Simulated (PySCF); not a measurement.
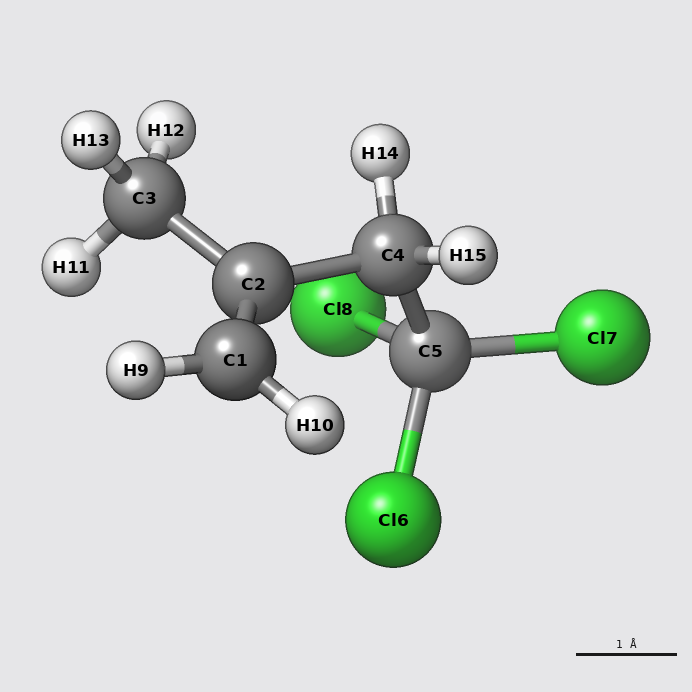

Numbered structure. Geometry: a frame of a GFN2-xTB molecular-dynamics simulation, not a minimum.

Give the bond lengths.

```csv
bond,length (Å),order
C1–C2,1.292,double
C1–H9,1.111,single
C1–H10,1.095,single
C2–C3,1.509,single
C2–C4,1.572,single
C3–H11,1.103,single
C3–H12,1.055,single
C3–H13,1.045,single
C4–C5,1.555,single
C4–H14,1.089,single
C4–H15,1.082,single
C5–Cl6,1.761,single
C5–Cl7,1.784,single
C5–Cl8,1.821,single
```

Time and hardware: the PBE0/pcSseg-1 NMR shielding run behind this took 28 s of wall time on one thread of Intel Xeon 6975P-C. Shared host.
